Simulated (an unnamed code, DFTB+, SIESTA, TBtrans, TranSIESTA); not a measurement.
# Green-function transport: 1,2-ethanediamine between two Ag chains (relaxed at zero bias, lead layers held)

A study of how the conductance of 1,2-ethanediamine between two Ag chains (relaxed at zero bias, lead layers held) changes with the level of theory. The current runs along the third cell vector; the first and last atoms are layers of the leads.

Calculated with SIESTA 5.4.2, the unnamed code, TranSIESTA 5.4.2, TBtrans 5.4.2 and DFTB+ 25.1; PBE, numerical atomic orbitals (DZP), PseudoDojo norm-conserving files converted to PSML; other levels are named step by step, in the first sound run; inputs show where later runs differ.

**1. Starting point**

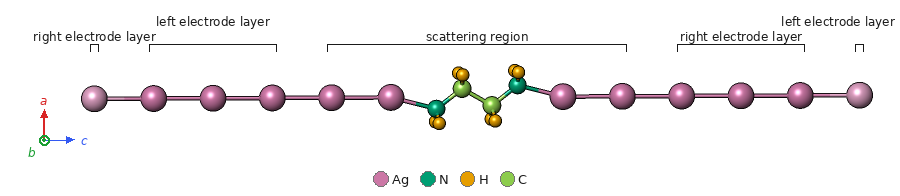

The cell as given, from the side, with the c axis across the page (silver pink, nitrogen teal, hydrogen orange, carbon green). Some periodic images of atoms are drawn too.

The cell holds 22 atoms: 10 Ag, 2 N, 8 H and 2 C. Its edges and angles: a = 9.000 Å, b = 9.000 Å, c = 31.655 Å, α = 90.0°, β = 90.0°, γ = 90.0°. Regions: left electrode layer, 3 atoms (3 Ag); scattering region, 16 atoms (4 Ag, 2 N, 8 H and 2 C); right electrode layer, 3 atoms (3 Ag). Vacuum lies along a and b. The structure's axis is c.

**2. Relaxation with the leads held**

The cell was put together by a script, and a conductance hangs on how the channel binds, so the channel relaxes first, in a cell of fixed length. The input lists the atoms that are held; the electrode layers are among them, since they must match the electrode run.

Contents of RELAX.fdf:

```
SystemLabel RELAX
NumberOfAtoms 22
NumberOfSpecies 4
%block ChemicalSpeciesLabel
  1 47 Ag
  2 7 N
  3 1 H
  4 6 C
%endblock ChemicalSpeciesLabel
LatticeConstant 1.0 Ang
%block LatticeVectors
  9.000000 0.000000 0.000000
  0.000000 9.000000 0.000000
  0.000000 0.000000 31.654502
%endblock LatticeVectors
AtomicCoordinatesFormat Ang
%block AtomicCoordinatesAndAtomicSpecies
  4.500000 4.500000 1.330000 1
  4.500000 4.500000 3.990000 1
  4.500000 4.500000 6.650000 1
  4.500000 4.500000 9.310000 1
  4.500000 4.500000 11.970000 1
  3.982344 4.500000 14.005198 2
  3.369010 5.313598 14.050583 3
  3.369019 3.686391 14.050589 3
  5.528361 5.381606 15.096259 3
  5.528366 3.618415 15.096269 3
  4.880344 4.500009 15.157919 4
  4.119662 4.500017 16.496582 4
  3.471630 3.618431 16.558237 3
  3.471655 5.381620 16.558237 3
  5.630985 3.686398 17.603914 3
  5.630991 5.313607 17.603927 3
  5.017660 4.500005 17.649305 2
  4.500000 4.500000 19.684502 1
  4.500000 4.500000 22.344502 1
  4.500000 4.500000 25.004502 1
  4.500000 4.500000 27.664502 1
  4.500000 4.500000 30.324502 1
%endblock AtomicCoordinatesAndAtomicSpecies
XC.Functional GGA
XC.Authors PBE
PAO.BasisSize DZP
PAO.EnergyShift 0.01 Ry
PAO.SplitNorm 0.15
Mesh.Cutoff 300 Ry
ElectronicTemperature 800 K
Spin non-polarized
MaxSCFIterations 100
SCF.MustConverge false
SCF.DM.Tolerance 0.0002
SCF.H.Tolerance 0.002 eV
SCF.Mixer.Method Pulay
SCF.Mixer.Weight 0.1
SCF.Mixer.History 10
WriteMullikenPop 1
%block kgrid.MonkhorstPack
  1 0 0 0.0
  0 1 0 0.0
  0 0 3 0.0
%endblock kgrid.MonkhorstPack
MD.TypeOfRun Broyden
MD.Steps 40
MD.MaxForceTol 0.05 eV/Ang
MD.MaxDispl 0.15 Ang
Geometry.Must.Converge false
WriteForces true
WriteMDXmol true
%block Geometry.Constraints
  atom [1 -- 3]
  atom [20 -- 22]
%endblock Geometry.Constraints
```

On the command line:

```sh
> OMP_NUM_THREADS=1 mpirun -n 2 siesta RELAX.fdf > relax.out
```

The log of the run:

```text
[set-up: chosen lines alone; mixer, timer, moment and ruler lines and repeats of a warning are left out throughout]
                           *  WELCOME TO SIESTA  *
reinit: Reading from file RELAX.fdf
reinit: System Label: RELAX
Semicore shell(s) with  8 electrons included in the valence for Ag
%block PAO.Basis                 # Define Basis set
# WARNING: This information might be incomplete!
Ag                    5                    # Species label, number of l-shells
 n=4   0   1                         # n, l, Nzeta
   2.481
   1.000
 n=5   0   2                         # n, l, Nzeta
   6.899      5.057
   1.000      1.000
 n=4   1   1                         # n, l, Nzeta
   2.799
   1.000
 n=5   1   1                         # n, l, Nzeta
   6.899
   1.000
 n=4   2   2                         # n, l, Nzeta
   4.369      2.859
   1.000      1.000
N                     2                    # Species label, number of l-shells
 n=2   0   2                         # n, l, Nzeta
   3.944      2.617
   1.000      1.000
 n=2   1   2 P   1                   # n, l, Nzeta, Polarization, NzetaPol
   4.781      3.167
   1.000      1.000
H                     1                    # Species label, number of l-shells
 n=1   0   2 P   1                   # n, l, Nzeta, Polarization, NzetaPol
   5.233      3.529
   1.000      1.000
C                     2                    # Species label, number of l-shells
 n=2   0   2                         # n, l, Nzeta
   4.484      3.048
   1.000      1.000
 n=2   1   2 P   1                   # n, l, Nzeta, Polarization, NzetaPol
   5.436      3.692
   1.000      1.000
%endblock PAO.Basis
siesta: System type = chain
initatomlists: Number of atoms, orbitals, and projectors:     22   282   252
redata: Spin configuration                          = none
redata: Mesh Cutoff                                 =   300.0000 Ry
redata: Max. number of SCF Iter                     =      100
Total number of electrons:   216.000000
siesta: k-grid: Number of k-points = 2
  [ 1 -- 3 ]
  [ 20 -- 22 ]
                        Begin Broyden opt. move =      0
Attempting to read DM from file... Failed...
InitMesh: MESH = 96 x 96 x 360 = 3317760
InitMesh: Mesh cutoff (required, used) =   300.000   314.456 Ry
[...]
iscf     Eharris(eV)        E_KS(eV)     FreeEng(eV)     dDmax    Ef(eV) dHmax(eV)
   scf:    1   -43040.679046   -43121.619290   -43121.917668  1.834624 -2.128086 16.985635
   scf:    2   -43176.712735   -43152.954918   -43153.017256  0.949463 -2.899551 12.352430
   scf:    3   -43169.983450   -43163.144863   -43163.173713  0.447525 -3.151986  6.002948
   scf:    4   -43168.321968   -43166.091372   -43166.120363  0.197442 -3.314770  3.374109
   scf:    5   -43167.324173   -43166.790630   -43166.820550  0.087051 -3.380895  1.428186
   scf:    6   -43167.064498   -43167.019758   -43167.053815  0.069812 -3.348797  0.764997
   scf:    7   -43167.054663   -43167.049673   -43167.084415  0.034829 -3.351655  0.412028
   scf:    8   -43167.060141   -43167.055237   -43167.089908  0.008608 -3.342298  0.310545
   scf:    9   -43167.062854   -43167.060215   -43167.094766  0.015963 -3.324115  0.083012
   scf:   10   -43167.060851   -43167.061060   -43167.095391  0.005568 -3.325083  0.067137
   scf:   11   -43167.061143   -43167.061147   -43167.095584  0.002251 -3.327810  0.013828
   scf:   12   -43167.061203   -43167.061187   -43167.095593  0.001498 -3.329016  0.010133
[... 68 or more further cycles, with the geometry moves between them ...]
   scf:    5   -43167.539696   -43167.539695   -43167.573670  0.000148 -3.403709  0.000636
SCF Convergence by DM+H criterion
max |DM_out - DM_in|         :     0.0001476342
max |H_out - H_in|      (eV) :     0.0006360966
SCF cycle converged after 5 iterations
[...]
siesta: E_KS(eV) =           -43167.5397
[...]
Max    0.057781    constrained
[...]
Begin Broyden opt. move =      9
[...]
InitMesh: MESH = 96 x 96 x 360 = 3317760
InitMesh: Mesh cutoff (required, used) =   300.000   314.456 Ry
[...]
iscf     Eharris(eV)        E_KS(eV)     FreeEng(eV)     dDmax    Ef(eV) dHmax(eV)
   scf:    1   -43167.538181   -43167.542436   -43167.576417  0.004459 -3.400425  0.103453
   scf:    2   -43167.493300   -43167.526940   -43167.560884  0.032423 -3.413857  0.461326
   scf:    3   -43167.544643   -43167.542832   -43167.576794  0.027976 -3.402822  0.030633
   scf:    4   -43167.542937   -43167.542895   -43167.576831  0.001047 -3.404312  0.003721
   scf:    5   -43167.542903   -43167.542899   -43167.576834  0.000158 -3.404551  0.001951
SCF Convergence by DM+H criterion
max |DM_out - DM_in|         :     0.0001583552
max |H_out - H_in|      (eV) :     0.0019510702
SCF cycle converged after 5 iterations
[...]
siesta: E_KS(eV) =           -43167.5429
[...]
Max    0.051209    constrained
[...]
Begin Broyden opt. move =     10
[...]
InitMesh: MESH = 96 x 96 x 360 = 3317760
InitMesh: Mesh cutoff (required, used) =   300.000   314.456 Ry
[...]
iscf     Eharris(eV)        E_KS(eV)     FreeEng(eV)     dDmax    Ef(eV) dHmax(eV)
   scf:    1   -43167.579092   -43167.545945   -43167.580010  0.004019 -3.404659  0.051338
   scf:    2   -43167.542255   -43167.544877   -43167.578904  0.010306 -3.408589  0.136281
   scf:    3   -43167.546232   -43167.546073   -43167.580127  0.008677 -3.405540  0.011606
   scf:    4   -43167.546089   -43167.546082   -43167.580135  0.000228 -3.405705  0.004837
   scf:    5   -43167.546088   -43167.546085   -43167.580138  0.000129 -3.405786  0.002445
   scf:    6   -43167.546085   -43167.546085   -43167.580140  0.000139 -3.405816  0.001176
SCF Convergence by DM+H criterion
max |DM_out - DM_in|         :     0.0001386322
max |H_out - H_in|      (eV) :     0.0011760175
SCF cycle converged after 6 iterations
[...]
siesta: E_KS(eV) =           -43167.5461
[...]
Max    0.041172    constrained
[...]
outcoor: Relaxed atomic coordinates (Ang):
[...]
siesta: Final energy (eV):
siesta:  Band Struct. =   -6312.477359
siesta:       Kinetic =   15256.041253
siesta:       Hartree =   33424.349363
siesta:         Edftu =       0.000000
siesta:       Eso     =       0.000000
siesta:    Ext. field =       0.000000
siesta:         Exch. =   -6302.364248
siesta:         Corr. =    -363.352356
siesta:     Bulk bias =       0.000000
siesta:   Exch.-corr. =   -6665.716604
siesta:  Ion-electron =  -82728.340504
siesta:       Ion-ion =   -2453.879594
siesta:       Ekinion =       0.000000
siesta: D3 dispersion =       0.000000
siesta:         Total =  -43167.546085
siesta:         Fermi =      -3.405816
siesta: Atomic forces (eV/Ang):
siesta:      1   -0.000728    0.000000   -0.156460
siesta:      2   -0.004389    0.000002    0.176430
siesta:      3    0.021232   -0.000007   -0.630075
siesta:      4    0.000473   -0.000022    0.019789
siesta:      5    0.012651    0.000078    0.006463
siesta:      6   -0.015661   -0.035689   -0.009385
siesta:      7   -0.037259    0.027720   -0.036267
siesta:      8   -0.015984    0.003971   -0.039862
siesta:      9   -0.018790   -0.007699   -0.029806
siesta:     10   -0.016247    0.001322   -0.032105
siesta:     11   -0.040538    0.011211   -0.010968
siesta:     12    0.041172   -0.000828    0.011335
siesta:     13    0.017444    0.004523    0.031349
siesta:     14    0.017367   -0.004196    0.030650
siesta:     15    0.025411   -0.009968    0.038335
siesta:     16    0.028946    0.015079    0.037795
siesta:     17    0.014122   -0.005601    0.009010
siesta:     18   -0.012640    0.000014   -0.006497
siesta:     19   -0.000474   -0.000004   -0.019766
siesta:     20   -0.021233   -0.000001    0.630071
siesta:     21    0.004389    0.000000   -0.176432
siesta:     22    0.000728   -0.000000    0.156460
siesta: ----------------------------------------
siesta:    Tot   -0.000006   -0.000095    0.000063
[...]
WARNING: BASIS_ENTHALPY and BASIS_HARRIS_ENTHALPY files are deprecated. They will be removed in future releases.
[...]
Mulliken Atomic Populations:
Atom #   charge [q] valence [e]  Species
     1    -0.004650   19.004650  Ag
     2    -0.011342   19.011342  Ag
     3    -0.012051   19.012051  Ag
     4    -0.114154   19.114154  Ag
     5    -0.028406   19.028406  Ag
     6     0.330563    4.669437  N
     7    -0.100536    1.100536  H
     8    -0.100273    1.100273  H
     9    -0.159857    1.159857  H
    10    -0.159866    1.159866  H
    11     0.360569    3.639431  C
    12     0.360581    3.639419  C
    13    -0.159867    1.159867  H
    14    -0.159859    1.159859  H
    15    -0.100392    1.100392  H
    16    -0.100434    1.100434  H
    17     0.330572    4.669428  N
    18    -0.028404   19.028404  Ag
    19    -0.114154   19.114154  Ag
    20    -0.012049   19.012049  Ag
    21    -0.011343   19.011343  Ag
    22    -0.004649   19.004649  Ag
--------------------
 Total     0.000000
[...]
Job completed
Job completed
```

The job ended after 8.4 min (2 MPI ranks of Intel Xeon at 2.50GHz (Skylake/Cascade Lake), shared host; peak memory 0.9 GiB).

The steps of the relaxation:

```csv
step,energy less that of the first step (eV)
1,0.0000
2,-0.2228
3,-0.3068
4,-0.3856
5,-0.4070
6,-0.4314
7,-0.4707
8,-0.4782
9,-0.4785
10,-0.4817
```

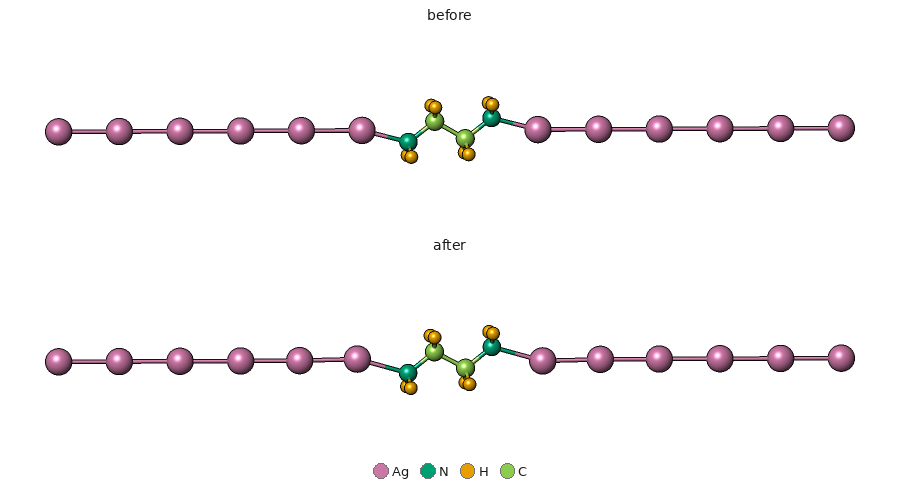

Before and after, at one scale.

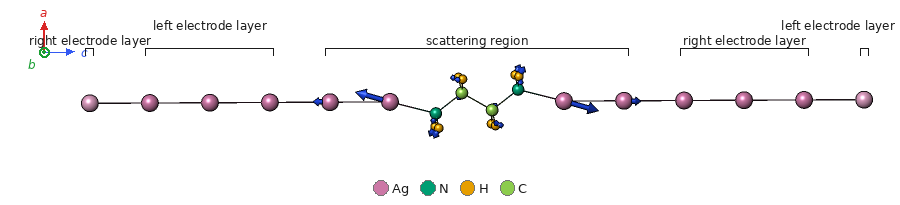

Displacements in the relaxation, exaggerated; the longest in the cell stands for 0.22 Å. Some periodic images of atoms are drawn too.

The atoms that moved most (Å):

```csv
atom,dx,dy,dz,length
Ag18,-0.060,0.000,0.207,0.215
Ag5,0.060,0.000,-0.207,0.215
Ag4,0.002,0.000,-0.076,0.076
Ag19,-0.002,0.000,0.076,0.076
H8,-0.052,-0.015,-0.026,0.060
H15,0.052,-0.015,0.026,0.060
H16,0.052,0.015,0.027,0.060
H7,-0.052,0.014,-0.027,0.060
```

Numbers from this step:

```yaml
free_energy: -43167.5801 eV
fermi_energy: -3.406 eV
orbitals: 282
largest_force_component_on_a_free_atom: 0.04117 eV/Å
geometry_steps: 11
```

The path lists 10 of the run's 11 geometries; the energy of the last one is missing from the table. From the first geometry to the last the energy changes by -0.485 eV.

(Part 1 of 5 ends here.)

[Logs are printed without paths, hosts, clocks, repeated set-up lines and the standing remarks that a program may print on its own settings, such as how far it seeks lower states.]

[Hosts, paths, dates, database ids (printed as entryN), source tags and the programs' standing remarks are cut or masked in the printed files.]

[The hand estimate by Mott's formula is printed only where it lies within 25 % of the full integral.]
